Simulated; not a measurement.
# Single-point calculation, with input and output: Lu

- system: Lu (Pm-3m, 1 atom in the cell)
- method: DFT, LDA, plane waves, PAW, no spin polarisation

Figures and captions count atoms from 1; the log counts them from 0 in places.

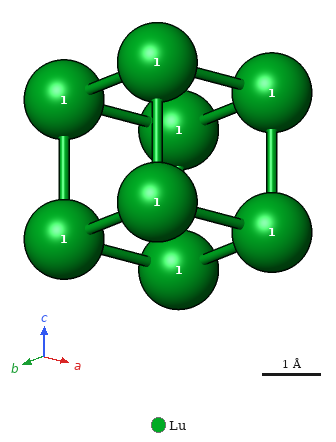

**Figure 1.** The input geometry (ball-and-stick view of the cell of the calculation, seen at an oblique angle; atoms are numbered from 1 in the order of the input). An atom can appear more than once, as a periodic image. Near neighbours in the periodic cell (some may lie outside the picture): Lu has 6 Lu at 2.57 Å.

**Input file**
```yaml
crystal:
  lattice:
    - [2.5717855954, 0.0, 0.0]
    - [0.0, 2.5717855954, 0.0]
    - [0.0, 0.0, 2.5717855954]
  atoms:
    - { symbol: Lu, position: [0.0, 0.0, 0.0] }
kpoints:
  mp_grid: { grid: [14, 14, 14] }
scf:
  occupations: { method: fermi_dirac, width: 0.08 }
  lower_state_search: light
hamiltonian:
  xc: lda
  pseudopotentials: { kind: paw }
output:
  forces: true
  stress: true
  eigenvalues: true
  populations: true
```

Run on 1 thread of Arm Neoverse V1, 112 GiB of memory available, shared host.

Launch command:
```bash
dft run input.yaml --threads 1 --pin off --max-ram 2048MiB --backend cpu --events-out ev --progress --plain --runs-dir out
```

**The program's output**
```
Lu: projections on atomic orbitals take those of the free atom [Kr 4d10] 4f14 5s2 5p6 5d1 6s2, of charge +0.00 (hamiltonian.pseudopotentials.projection_atoms); the dataset's partial waves leave at most 5.1e-5 of an orbital's norm unspanned inside its sphere
Engine: dft, aarch64-unknown-linux-gnu
Pseudopotentials: kind: paw
Pseudopotential: Lu, paw, valence charge 25, recommended cutoff 420 eV (normal), Lu.paw
Functional definition: SPW92
  exchange = slater_x
  correlation = pw_c
Crystal: 1 atoms, lattice volume = 17.010 Å³
Basis set: ecut = 420 eV, 341 PW (Γ)
Bands: 17, of which v1, the nominal top of the filled ones, is band 13 counted from 1 (12 counted from 0)
Symmetry: 48 space group operations
Space group: Pm-3m (ITA 221), of the structure as read, at distance tolerance 2.6e-5 Å
k-points: 120 of 2744
Non-local potential: Lu, projectors of the file, l = 0: 3, l = 1: 2, l = 2: 2, l = 3: 3
PAW form: soft (Blöchl's): semilocal exchange-correlation on the pseudo side does not see the compensation charge
PAW frozen core: Lu, regenerated for the run's functional, and the local potential with it (the file was generated under x = pbe(κ = 0.804, μ = 0.2195149727645171), c = pbe(β = 0.06672455060314922))
PAW one-centre angular grid: Lu, 590 points (default); XC on 64 Gauss nodes
Initial density: superposition of atomic densities (neutral atoms: chi_scale 0, normalization atom), corrected by the library's trained network
Initial wavefunctions: pseudopotential atomic-orbital guess
Functional: x = slater, c = lda
SCF iter   1: F=—  HF=-14491.093904 eV  |F-HF|=—  |Δ(HF+E_count)|=         —  Δρ=1.61e-2  dr2=2.56e-2  ethr=1.77e-3  ⟨swp⟩=5.9  Hψ=13104  notcnv=0
preconditioner: auto → none  [metal: Δε(μ)=0.010 eV  Ē_g=15.601 eV  σ=0.080 eV  W_gap=0.03  n_scr=6 (ndim 8)  ℏωp=43.2 eV  f_vac=0.000  D(μ)=1.38/eV (n_scr^D=18)  sad-step TF]
SCF iter   2: F=—  HF=-14491.088815 eV  |F-HF|=—  |Δ(HF+E_count)|=   5.09e-3  Δρ=8.13e-3  dr2=5.75e-3  ethr=1.02e-4  ⟨swp⟩=2.5  Hψ=5163  notcnv=0
SCF iter   3: F=—  HF=-14491.087318 eV  |F-HF|=—  |Δ(HF+E_count)|=   1.50e-3  Δρ=3.75e-3  dr2=1.50e-3  ethr=2.30e-5  ⟨swp⟩=2.7  Hψ=4014  notcnv=0
SCF iter   4: F=—  HF=-14491.086459 eV  |F-HF|=—  |Δ(HF+E_count)|=   8.59e-4  Δρ=6.94e-4  dr2=3.23e-5  ethr=6.01e-6  ⟨swp⟩=2.3  Hψ=3996  notcnv=0  defer=1
SCF iter   5: F=—  HF=-14491.086539 eV  |F-HF|=—  |Δ(HF+E_count)|=   8.04e-5  Δρ=4.13e-4  dr2=1.69e-5  ethr=1.29e-7  ⟨swp⟩=3.2  Hψ=4844  notcnv=0  defer=1
SCF iter   6: F=—  HF=-14491.086537 eV  |F-HF|=—  |Δ(HF+E_count)|=   1.99e-6  Δρ=9.68e-5  dr2=4.70e-7  ethr=6.77e-8  ⟨swp⟩=2.4  Hψ=2982  notcnv=0  defer=1
SCF iter   7: F=-14491.086537 eV  HF=-14491.086537 eV  |F-HF|=1.24e-8  |Δ(HF+E_count)|=   7.39e-8  Δρ=1.66e-5  dr2=1.73e-8  ethr=4.00e-10  ⟨swp⟩=9.8  Hψ=13841  notcnv=0
SCF 1 converged in 7 iterations: F = -14491.086537 eV  dr2 = 1.73e-8
  greatest PAW one-centre occupation: 0.999 electrons in one spin orbital (limit 2), on the Lu atom at site 0 (counted from 0), in its partial waves of l = 0
```

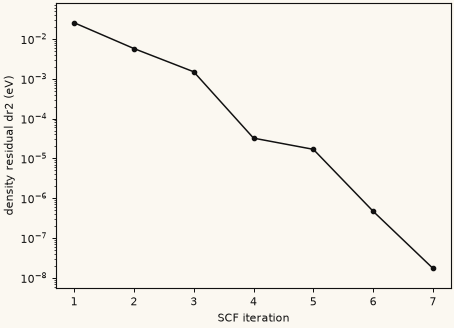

**Figure 2.** Convergence of the self-consistent field: density residual dr2 against the SCF iteration. The residual falls at every step.

```
SCF converged after 7 iterations
Free energy (F): -14491.086537 eV
Harris-Foulkes:  -14491.086537 eV  (|F-HF|=1.24e-8)
Internal energy: -14491.058560 eV  (E = F + TS)
E sigma→0 (E₀):  -14491.072548 eV
Entropy (-TS):   -0.027977 eV (-27.977 meV/atom)
Fermi energy:    23.976609 eV
--- Per-component energies (eV) ---
  E_band       = 255.287239
  E_kinetic    = 438.893389
  E_local      = -5545.245975  (includes V_loc(G=0)·N_el)
  E_nonlocal   = 588.636069
  E_hartree    = 2351.577979
  E_xc         = -223.181998
  E_vxc        = -266.798096  (∫ρ·V_xc dr)
  E_paw        = -7139.597616  (= ΣΔE_a)
  E_vpaw       = 336.634759  (= ΣTr[D̂ρ^β])
  E_aug_tail   = 0.000025  (compensation charges beyond the density's cutoff)
  E_ewald      = -4964.459068
  E_core_change = 2.318635  (= ΣΔE_core)
  E_smearing   = -0.027977  (= −TS)
  E_closure    = -0.000000  (closes the sum)
  Σ components = -14491.086537   (vs F -14491.086537, Δ=0.00e0)
--- Forces (eV/Å), atoms counted from 1 ---
  atom   1  Lu     0.00000000    -0.00000000     0.00000000
  max |Σ_I F_I| component: 6.57e-31 eV/Å
--- Stress (GPa, compression-positive) ---
       46.277982      -0.000000       0.000000
       -0.000000      46.277982       0.000000
        0.000000       0.000000      46.277982
  P = ⅓ Tr σ = 46.2780 GPa (462.780 kbar)
--- Band table (eV; the first three rows and the last of 120) ---
  k-point 0: bands = ["-32.2346", "-1.3935", "-1.3935", "-1.3935", "17.3177", "19.1493", "19.1493", "19.1493", "19.3049", "19.3049", "19.3049", "19.4070", "22.1299", "22.1299", "35.0806", "35.0806", "35.0806"]
  k-point 1: bands = ["-32.2181", "-1.5910", "-1.3771", "-1.3771", "17.5419", "19.1365", "19.1555", "19.1555", "19.2623", "19.3096", "19.3096", "19.4038", "22.1983", "22.4332", "34.4803", "34.4803", "35.1172"]
  k-point 2: bands = ["-32.1715", "-2.1179", "-1.3308", "-1.3308", "18.1261", "19.1027", "19.1717", "19.1717", "19.1756", "19.3251", "19.3251", "19.3949", "22.3923", "23.2786", "33.1815", "33.1815", "35.2209"]
  k-point 119: bands = ["-31.2377", "-3.6229", "-3.6229", "-3.6229", "18.9881", "19.1922", "19.1922", "19.1922", "19.4106", "19.4106", "19.4106", "21.7540", "21.7540", "21.7540", "31.1866", "39.7749", "39.7749"]
--- Löwdin populations: 1 site ---
  site symbol       q [e]
     0     Lu     24.9789
  spilling = 0.000846 (of n_electrons = 25.000000)
```

**File populations.tsv**
```
# site	symbol	l	j	q
# orbitals = lowdin
# n_electrons = 25.000000
# spilling = 0.000846
# projection_atom_Lu: [Kr 4d10] 4f14 5s2 5p6 5d1 6s2
0	Lu	0_5S	-	1.922758
0	Lu	0_6S	-	0.469978
0	Lu	1_5P	-	5.831424
0	Lu	2_5D	-	2.809904
0	Lu	3_4F	-	13.944795
```

**Key numbers**

- outcome: converged
- space group (tolerance 0.01 Å): Pm-3m (221)
- electrons treated: 25
- free energy: −14491.0865 eV
- Fermi energy: 23.977 eV
- pressure: 46.28 GPa
- largest force (length of the vector): under 0.001 eV/Å
- wall time: 4 s
- peak memory: 0.3 GiB

Settings chosen away from the usual ones: scf.lower_state_search = "light". The cell is under a pressure of 46 GPa at this level, so it is not at its equilibrium volume.
